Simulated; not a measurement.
**Sn3GeO8: geometry relaxation (part 1 of 3)**

Sn3GeO8 (Pmm2, 12 atoms in the cell), computed with DFT, PBEsol, plane waves, PAW, no spin polarisation.

The structure was built on a prototype by a generator; it need not be a known phase. The geometry comes from this level: PBE. Figures and captions count atoms from 1; the log counts them from 0 in places.

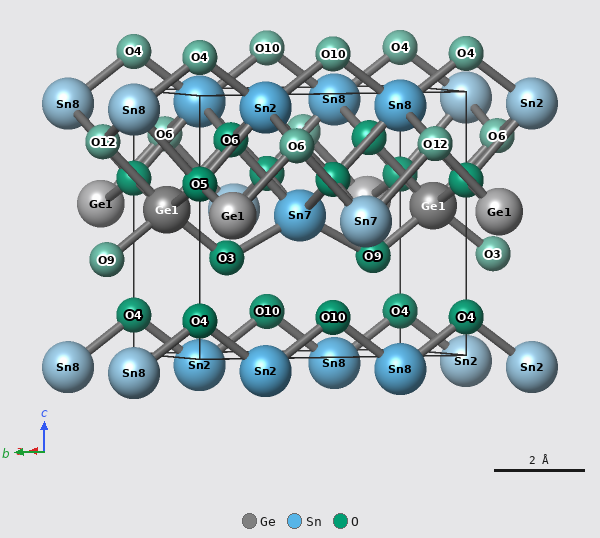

*The starting structure (ball-and-stick view of the cell of the calculation, seen at an oblique angle; neighbours outside the cell are drawn fainter; atoms are numbered from 1 in the order of the input). An atom can appear more than once, as a periodic image.*

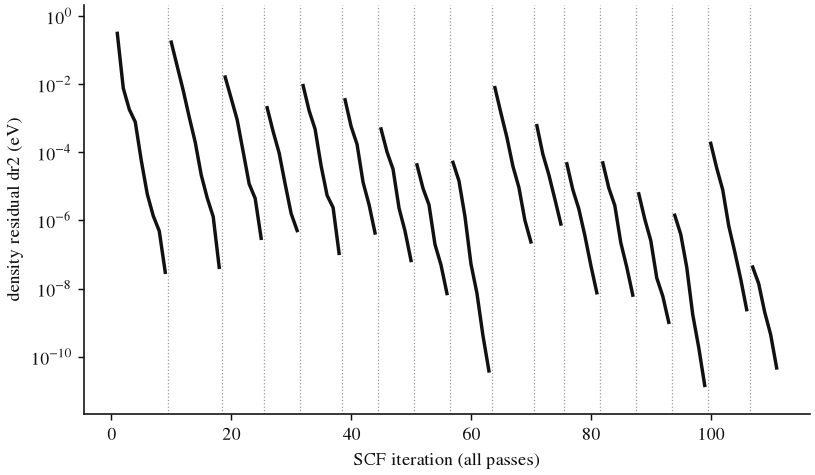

*Convergence of the self-consistent field: density residual dr2 against the SCF iteration. The dotted lines part the SCF passes of the relaxation: geometry steps, rejected trials and re-solves on a re-selected basis.*

The 17 passes take 5 to 9 iterations each, 111 in all.

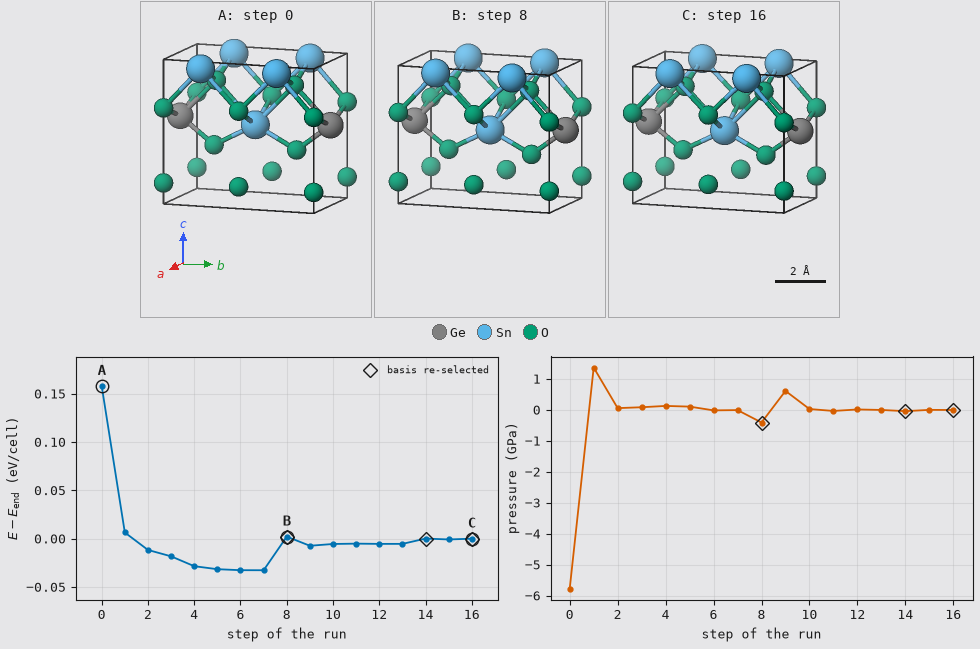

*Frames of the relaxation (ball-and-stick view of the cell of the calculation, seen slightly off an axis) above the curves, on which the letters mark them (the first geometry is step 0 here and step 1 in the log).*

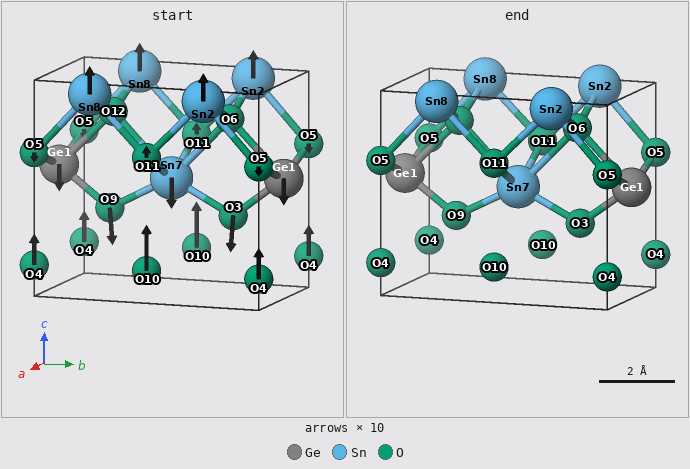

*Before (left) and after (right) the relaxation, at one scale (ball-and-stick view of the cell of the calculation, seen slightly off an axis). The black arrows give the displacements (without the part carried along by the change of the cell), magnified 10 times.*

After 13 geometry steps the energy has fallen by 0.159 eV per cell of the calculation. Largest force component: 0.19 eV/Å at the start, 0.0034 eV/Å at the end. The pressure goes from −5.78 to 0.00 GPa. The basis was re-selected twice at an unchanged geometry, which shifts the energy a little without any move. The atom that moves furthest relative to the cell is O10 (0.13 Å). By element the largest moves are O 0.13 Å, Sn 0.09 Å, Ge 0.07 Å. The drawn cell changes as follows: a 3.875 → 3.755 Å (−3.1 %), b 6.424 → 6.480 Å (+0.9 %), c 5.885 → 5.578 Å (−5.2 %); the volume changes by −7.3 %. Among the contacts that change: Ge1–O5 2.039 → 1.987 Å, Sn2–O6 2.091 → 2.052 Å, Sn7–O11 2.125 → 2.101 Å, O5–Sn8 2.317 → 2.338 Å. Among the angles that change: O11–Sn7–O11 131.6° → 126.7°, Sn7–O11–Sn7 131.6° → 126.7°, O12–Sn8–O12 135.8° → 132.5°. The space group stays Pmm2 (No. 25). The energy change given includes the shifts at the re-selections in mid-walk, which come without any move. A last SCF at the same geometry on a re-selected plane-wave basis shifts the energy by +0.8 meV per cell of the calculation. (Atoms are counted from 1 in the order of the input.)

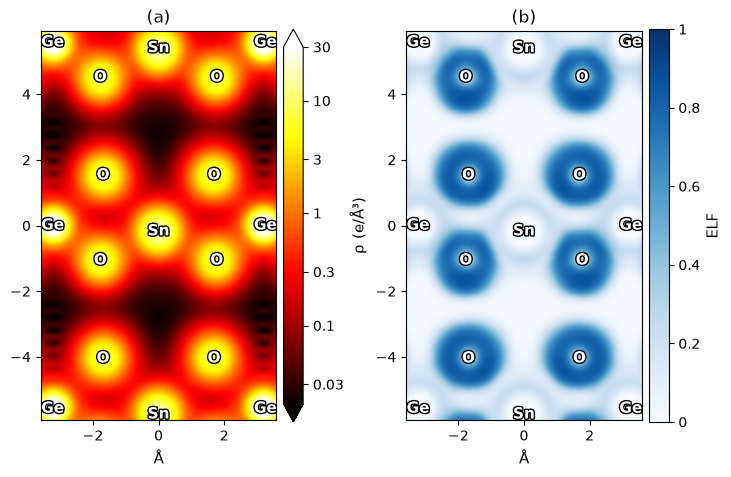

*(a) valence charge density (pseudo); (b) ELF on the (100) plane of the conventional cell.*

The section cuts through Ge, O and Sn sites. Ge–O (1.81 Å): the density is about 0.97 e/Å³ at the midpoint; the ELF is about 0.55 at the midpoint. Sn–O (1.98 Å): ρ is about 0.81 e/Å³ halfway; the ELF is about 0.30 at the midpoint. Away from the nuclei the density in this plane falls to 0.01 e/Å³ at its lowest. In a PAW calculation such maps are meaningful between the atoms, not at the nuclei.

The input and output of the run follow.

## Input
```yaml
crystal:
  lattice:
    - [3.8750113533, 0.0, 0.0]
    - [0.0, 6.4236804965, 0.0]
    - [0.0, 0.0, 5.8849438859]
  atoms:
    - { symbol: Ge, position: [0.5, 0.0, 0.5565418892] }
    - { symbol: Sn, position: [0.0, 0.7530594154, -0.0484218527] }
    - { symbol: O, position: [0.5, 0.7748537846, 0.37047659] }
    - { symbol: O, position: [0.0, 0.0, 0.1453073896] }
    - { symbol: O, position: [0.0, 0.0, 0.6645519262] }
    - { symbol: O, position: [0.5, 0.7596593248, 0.8180334371] }
    - { symbol: Sn, position: [0.5, 0.5, 0.5270023996] }
    - { symbol: Sn, position: [0.0, 0.2469405846, -0.0484218527] }
    - { symbol: O, position: [0.5, 0.2251462154, 0.37047659] }
    - { symbol: O, position: [0.0, 0.5, 0.1513218599] }
    - { symbol: O, position: [0.0, 0.5, 0.6750981868] }
    - { symbol: O, position: [0.5, 0.2403406752, 0.8180334371] }
kpoints:
  mp_grid: { grid: [6, 4, 4] }
hamiltonian:
  xc: pbesol
scf:
  occupations: { method: fermi_dirac, width: 0.02 }
relax:
  f_tol: 0.005
  cell: {}
output:
  write_density: true
  write_potential: true
  elf: true
  volumetric_format: npy
```

## What the program printed
```
Engine: dft, x86_64-unknown-linux-gnu
Pseudopotentials: kind: paw
Pseudopotential: Ge, paw, valence charge 14, recommended cutoff 420 eV (normal), Ge.paw
Pseudopotential: Sn, paw, valence charge 14, recommended cutoff 420 eV (normal), Sn.paw
Pseudopotential: O, paw, valence charge 6, recommended cutoff 420 eV (normal), O.paw
Functional definition: PBEsol
  exchange = pbesol_x
  correlation = pbesol_c
Crystal: 12 atoms, lattice volume = 146.487 Å³
Basis set: ecut = 420 eV, 2867 PW (Γ), exchange–correlation on 54×90×80 points (8 copies of the dense FFT grid, shifted against one another)
Bands: 64, of which v1, the nominal top of the filled ones, is band 52 counted from 1 (51 counted from 0)
Symmetry: 4 space group operations
Space group: Pmm2 (ITA 25), of the structure as read, at distance tolerance 5.3e-5 Å
k-points: 36 of 96 (time reversal used)
Non-local potential: Ge, projectors of the file, l = 0: 2, l = 1: 2, l = 2: 3, l = 3: 1
Non-local potential: Sn, projectors of the file, l = 0: 2, l = 1: 2, l = 2: 2, l = 3: 2
Non-local potential: O, projectors of the file, l = 0: 2, l = 1: 2, l = 2: 1
PAW form: soft (Blöchl's): semilocal exchange-correlation on the pseudo side does not see the compensation charge
PAW frozen core: Ge, regenerated for the run's functional, and the local potential with it (the file was generated under x = pbe(κ = 0.804, μ = 0.2195149727645171), c = pbe(β = 0.06672455060314922))
PAW frozen core: Sn, regenerated for the run's functional, and the local potential with it (the file was generated under x = pbe(κ = 0.804, μ = 0.2195149727645171), c = pbe(β = 0.06672455060314922))
PAW frozen core: O, regenerated for the run's functional, and the local potential with it (the file was generated under x = pbe(κ = 0.804, μ = 0.2195149727645171), c = pbe(β = 0.06672455060314922))
PAW one-centre angular grid: Ge, 590 points (default); XC on 64 Gauss nodes
PAW one-centre angular grid: Sn, 590 points (default); XC on 64 Gauss nodes
PAW one-centre angular grid: O, 110 points (default); XC on 64 Gauss nodes
Initial density: superposition of atomic densities (neutral atoms: chi_scale 0, normalization atom), corrected by the library's trained network
Initial wavefunctions: pseudopotential atomic-orbital guess
Functional: x = pbesol(κ = 0.804, μ = 0.12345679012345678), c = pbesol(β = 0.046)
SCF iter   1: F=—  HF=-26587.449592 eV  |F-HF|=—  |Δ(HF+E_count)|=         —  Δρ=1.63e-2  dr2=3.11e-1  ethr=1.77e-3  ⟨swp⟩=6.3  Hψ=9796  notcnv=0  defer=8
preconditioner: auto → Resta (q_TF=auto, 2.577 Å⁻¹)  ε∞=3.7  [insulator: Δε(μ)=0.720 eV  Ē_g=19.089 eV  σ=0.020 eV  W_gap=1.00  n_scr=42 (ndim 8)  ℏωp=31.3 eV  f_vac=0.044  D(μ)=0.00/eV (n_scr^D=0)  ε∞_Penn≈3.7]
SCF iter   2: F=—  HF=-26587.364944 eV  |F-HF|=—  |Δ(HF+E_count)|=   8.46e-2  Δρ=3.04e-3  dr2=7.59e-3  ethr=2.99e-4  ⟨swp⟩=2.0  Hψ=3535  notcnv=0  defer=267
SCF iter   3: F=—  HF=-26587.363702 eV  |F-HF|=—  |Δ(HF+E_count)|=   1.24e-3  Δρ=1.31e-3  dr2=1.82e-3  ethr=7.30e-6  ⟨swp⟩=2.0  Hψ=4074  notcnv=0  defer=267
SCF iter   4: F=—  HF=-26587.363932 eV  |F-HF|=—  |Δ(HF+E_count)|=   2.30e-4  Δρ=7.92e-4  dr2=7.75e-4  ethr=1.75e-6  ⟨swp⟩=3.0  Hψ=3779  notcnv=0  defer=267
SCF iter   5: F=—  HF=-26587.364071 eV  |F-HF|=—  |Δ(HF+E_count)|=   1.39e-4  Δρ=1.99e-4  dr2=5.75e-5  ethr=7.45e-7  ⟨swp⟩=2.0  Hψ=2780  notcnv=0  defer=267
SCF iter   6: F=—  HF=-26587.363764 eV  |F-HF|=—  |Δ(HF+E_count)|=   3.06e-4  Δρ=6.36e-5  dr2=5.93e-6  ethr=5.53e-8  ⟨swp⟩=2.0  Hψ=3909  notcnv=0  defer=267
SCF iter   7: F=—  HF=-26587.363767 eV  |F-HF|=—  |Δ(HF+E_count)|=   2.06e-6  Δρ=3.13e-5  dr2=1.36e-6  ethr=5.71e-9  ⟨swp⟩=2.0  Hψ=3908  notcnv=0  defer=267
SCF iter   8: F=—  HF=-26587.363767 eV  |F-HF|=—  |Δ(HF+E_count)|=   6.16e-7  Δρ=1.90e-5  dr2=4.89e-7  ethr=1.31e-9  ⟨swp⟩=2.0  Hψ=3072  notcnv=0  defer=267
SCF iter   9: F=-26587.363767 eV  HF=-26587.363767 eV  |F-HF|=2.32e-8  |Δ(HF+E_count)|=   1.67e-8  Δρ=5.12e-6  dr2=3.00e-8  ethr=9.62e-11  ⟨swp⟩=8.2  Hψ=15435  notcnv=0
SCF 1 converged in 9 iterations: F = -26587.363767 eV  dr2 = 3.00e-8
  greatest PAW one-centre occupation: 0.999 electrons in one spin orbital (limit 2), on the Ge atom at site 0 (counted from 0), in its partial waves of l = 2
relax step   1: F+E_penalty+E_count = -26587.36376714 eV  Δ(F+E_penalty+E_count) = +0.000e0 eV  max|allowed force component| = 1.868e-1 eV/Å  Δτ_max = 0.0000 Å  P = -5.776 GPa  Ω = 146.487 Å³  (9 SCF iters, dr2 threshold 1.00e-7 eV, accepted)
Crystal: 12 atoms, lattice volume = 136.183 Å³
Basis set: ecut = 420 eV, 2663 PW (Γ), exchange–correlation on 54×90×80 points (8 copies of the dense FFT grid, shifted against one another)
Initial density: handed on by an earlier stage of this run
Initial wavefunctions: those handed on with the density
iter 1 solved again at ethr=1.64e-4 eV; its pass at ethr=3.10e-3 eV (dr2=1.70e-1 eV) is discarded
SCF iter   1: F=—  HF=-26587.557131 eV  |F-HF|=—  |Δ(HF+E_count)|=         —  Δρ=1.68e-2  dr2=1.72e-1  ethr=1.64e-4  ⟨swp⟩=2.9  Hψ=11053  notcnv=0
preconditioner: auto → Resta (q_TF=auto, 2.608 Å⁻¹)  ε∞=3.8  [insulator: Δε(μ)=0.880 eV  Ē_g=19.560 eV  σ=0.020 eV  W_gap=1.00  n_scr=42 (ndim 8)  ℏωp=32.4 eV  f_vac=0.021  D(μ)=0.00/eV (n_scr^D=0)  ε∞_Penn≈3.8]
SCF iter   2: F=—  HF=-26587.519631 eV  |F-HF|=—  |Δ(HF+E_count)|=   3.75e-2  Δρ=8.31e-3  dr2=3.34e-2  ethr=1.64e-4  ⟨swp⟩=2.9  Hψ=4358  notcnv=0
SCF iter   3: F=—  HF=-26587.516005 eV  |F-HF|=—  |Δ(HF+E_count)|=   3.63e-3  Δρ=2.41e-3  dr2=6.52e-3  ethr=3.21e-5  ⟨swp⟩=3.0  Hψ=4664  notcnv=0  defer=8
SCF iter   4: F=—  HF=-26587.515613 eV  |F-HF|=—  |Δ(HF+E_count)|=   3.92e-4  Δρ=8.95e-4  dr2=1.08e-3  ethr=6.27e-6  ⟨swp⟩=2.2  Hψ=3624  notcnv=0  defer=8
SCF iter   5: F=—  HF=-26587.515342 eV  |F-HF|=—  |Δ(HF+E_count)|=   2.71e-4  Δρ=3.98e-4  dr2=1.98e-4  ethr=1.03e-6  ⟨swp⟩=2.0  Hψ=3101  notcnv=0  defer=8
SCF iter   6: F=—  HF=-26587.515361 eV  |F-HF|=—  |Δ(HF+E_count)|=   1.90e-5  Δρ=1.25e-4  dr2=2.17e-5  ethr=1.91e-7  ⟨swp⟩=2.0  Hψ=3118  notcnv=0  defer=8
SCF iter   7: F=—  HF=-26587.515376 eV  |F-HF|=—  |Δ(HF+E_count)|=   1.45e-5  Δρ=6.07e-5  dr2=4.57e-6  ethr=2.08e-8  ⟨swp⟩=2.0  Hψ=4168  notcnv=0  defer=8
SCF iter   8: F=—  HF=-26587.515378 eV  |F-HF|=—  |Δ(HF+E_count)|=   2.10e-6  Δρ=3.27e-5  dr2=1.29e-6  ethr=1.15e-9  ⟨swp⟩=10.8  Hψ=18947  notcnv=0
SCF iter   9: F=-26587.515378 eV  HF=-26587.515378 eV  |F-HF|=2.47e-8  |Δ(HF+E_count)|=   2.87e-7  Δρ=5.89e-6  dr2=4.20e-8  ethr=1.15e-9  ⟨swp⟩=10.0  Hψ=15962  notcnv=0
SCF 2 converged in 9 iterations: F = -26587.515378 eV  dr2 = 4.20e-8
[... from here on the iterations of each SCF are left out, up to the last one ...]
  Residual-converged pass: ⟨swp⟩=1.1  Hψ=2450  notcnv=0  max |occ|·‖R‖ = 7.0e-9 eV (tolerance 1.0e-8 eV)  dr2=4.20e-8  dr2_onsite=2.56e-8  max |Δocc| = 2.4e-19
relax step   2: F+E_penalty+E_count = -26587.51537828 eV  Δ(F+E_penalty+E_count) = -1.516e-1 eV  max|allowed force component| = 2.743e-1 eV/Å  Δτ_max = 0.1118 Å  P = +1.366 GPa  Ω = 136.183 Å³  energy of the carried Pulay correction = +5.612e-2 eV  (9 SCF iters, dr2 threshold 1.20e-6 eV, accepted)
Crystal: 12 atoms, lattice volume = 138.392 Å³
Basis set: ecut = 420 eV, 2727 PW (Γ), exchange–correlation on 54×90×80 points (8 copies of the dense FFT grid, shifted against one another)
preconditioner: auto → Resta (q_TF=auto, 2.601 Å⁻¹)  ε∞=3.7  [insulator: Δε(μ)=0.863 eV  Ē_g=19.435 eV  σ=0.020 eV  W_gap=1.00  n_scr=42 (ndim 8)  ℏωp=32.2 eV  f_vac=0.035  D(μ)=0.00/eV (n_scr^D=0)  ε∞_Penn≈3.7]
SCF 3 converged in 7 iterations: F = -26587.533431 eV  dr2 = 2.99e-7
  Residual-converged pass: ⟨swp⟩=1.5  Hψ=2584  notcnv=0  max |occ|·‖R‖ = 7.1e-9 eV (tolerance 1.0e-8 eV)  dr2=2.99e-7  dr2_onsite=3.77e-8  max |Δocc| = 6.3e-22
relax step   3: F+E_penalty+E_count = -26587.53343093 eV  Δ(F+E_penalty+E_count) = -1.805e-2 eV  max|allowed force component| = 1.387e-1 eV/Å  Δτ_max = 0.0434 Å  P = +0.056 GPa  Ω = 138.392 Å³  energy of the carried Pulay correction = +4.375e-2 eV  (7 SCF iters, dr2 threshold 1.20e-6 eV, accepted)
```

Time and hardware: the PBEsol relaxation behind this (12 atoms in its input) took 61 s of wall time on one NVIDIA H100 GPU, with 2 threads of AMD EPYC 7R13 (Zen 3). The host was shared, and the program was a development build.
